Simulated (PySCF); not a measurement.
## Electronic structure of C₃H₇FO₂Si in real space

The calculation's input:

```
{"job": {"kind": "uv", "xc": "wB97X-D", "basis": "def2-SVPD", "nstates": 8, "ntriplets": 3}, "charge": 0, "multiplicity": 1}
C      0.077045     1.910452     0.297878
C     -0.301677     0.686374    -0.037604
O      0.493380    -0.372611    -0.200117
Si     2.072926    -0.630347     0.130023
O     -1.637464     0.436162    -0.274029
C     -2.038729    -0.871256    -0.397883
F     -2.043344    -1.504068     0.820464
H      1.110736     2.138536     0.463980
H     -0.650440     2.690152     0.398761
H      2.896967     0.241719    -0.708002
H      2.341259    -0.370172     1.541861
H      2.143246    -2.031906    -0.250157
H     -3.074374    -0.854351    -0.753956
H     -1.390209    -1.469155    -1.053385
```

Run with:

```sh
OMP_NUM_THREADS=1 python probes_run.py task.json out
```

Geometry: GFN2-xTB.

Method: PySCF, wB97X-D/def2-SVPD, SCF density, gas phase.

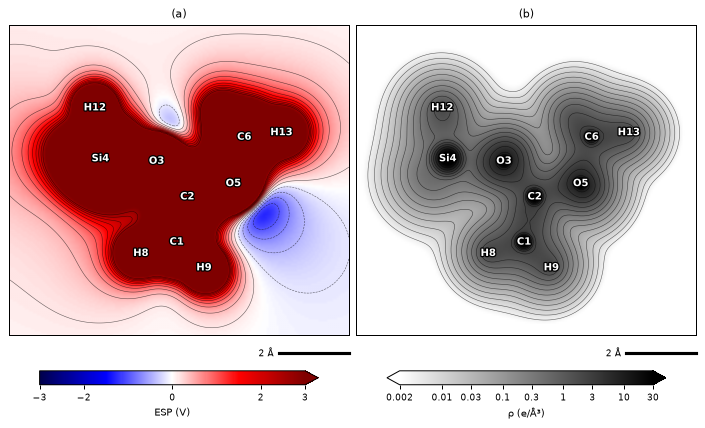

Figure 1. (a) electrostatic potential; (b) electron density on the plane of atoms H8, C1 and H9.

Question: What do the fields say about this system?

Answer: Atoms in the plane: C, O, Si and H. C–C (1.32 Å): the density is about 2.3 e/Å³ at the midpoint. C–O (1.33 Å): ρ is about 2.4 e/Å³ halfway. Si–O (1.63 Å): ρ at the midpoint is about 1.1 e/Å³. C–H (1.07 Å): ρ is about 2 e/Å³ halfway. C–O (1.38 Å): ρ is about 2.2 e/Å³ halfway, with its minimum of 1.9 e/Å³ about 0.5 Å from C. In this plane, outside the dense part of the molecule, the potential is most negative (−1.3 V) near O5.

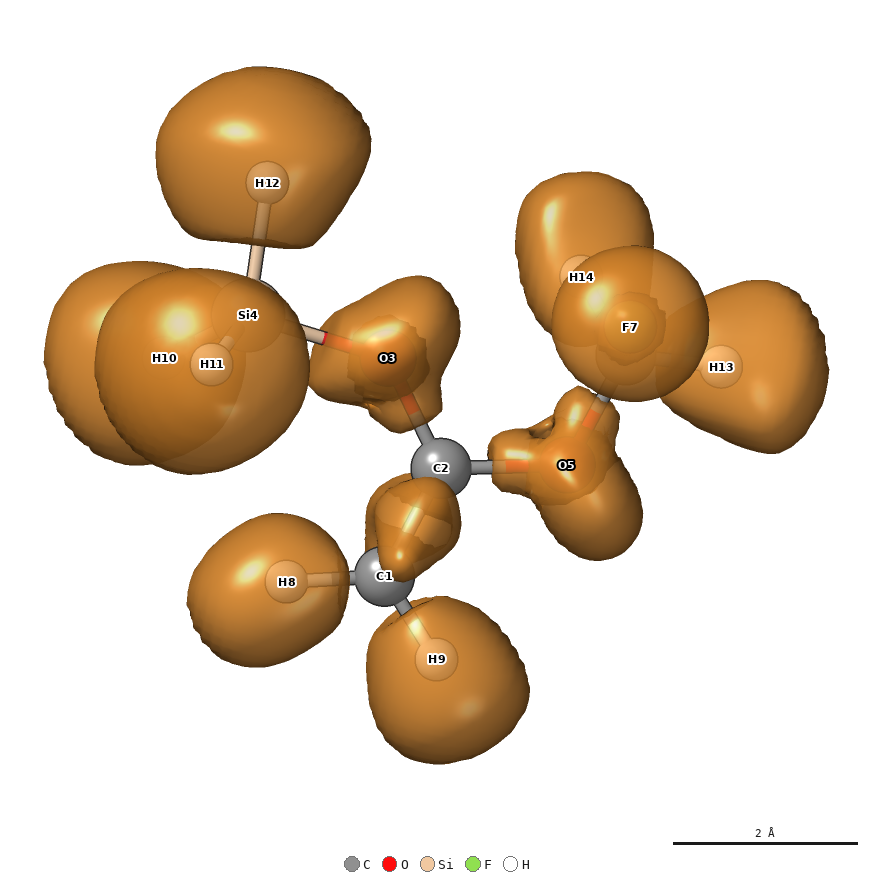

Figure 2. Isosurface of the ELF at 0.75 (orange), seen across its widest extent. Core shells and regions of very low density are left out.

Question: Describe the localisation domains.

Answer: The ELF exceeds this value in one region between bonded C–C atoms (shared pairs), seven regions around hydrogen nuclei, one region on F in which the atom's valence shell and bonds are merged and two regions on O in which the atom's valence shell and bonds are merged.


C–C (1.32 Å): the ELF peaks at about 0.95 between the atoms: a multiple bond. C–O (1.33 Å): the ELF peaks at about 0.90 between the atoms, as expected for a polar covalent bond.

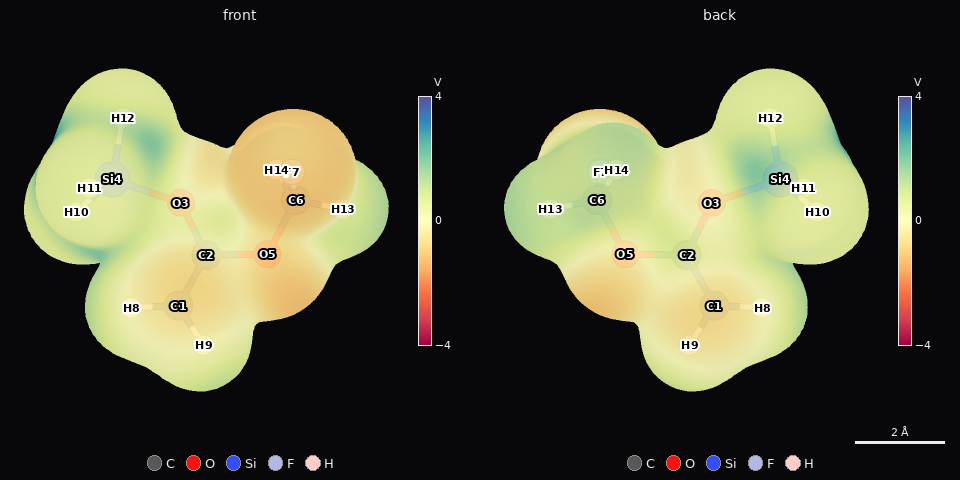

Figure 3. The electrostatic potential painted on the density surface at 0.004 e/bohr³, seen from the front and from behind; red is negative and blue positive.

Question: Which sites attract a positive test charge, and which a negative one?

Answer: A positive charge is drawn to the negative regions and a negative charge to the positive ones. The most negative region (about −1.2 V, or −28 kcal/mol for a unit charge) lies over O5 and F7, the most positive (about +2.9 V, or +67 kcal/mol for a unit charge) over Si4.

Question: How polar is the molecule by this calculation?

Answer: Its dipole moment is 1.93 D.

The TDDFT wB97X-D/def2-SVPD run behind this (14 atoms in its input) took 83 s of wall time on one thread of Arm Neoverse N1, with a peak memory of 0.88 GiB. The host was shared with other jobs.
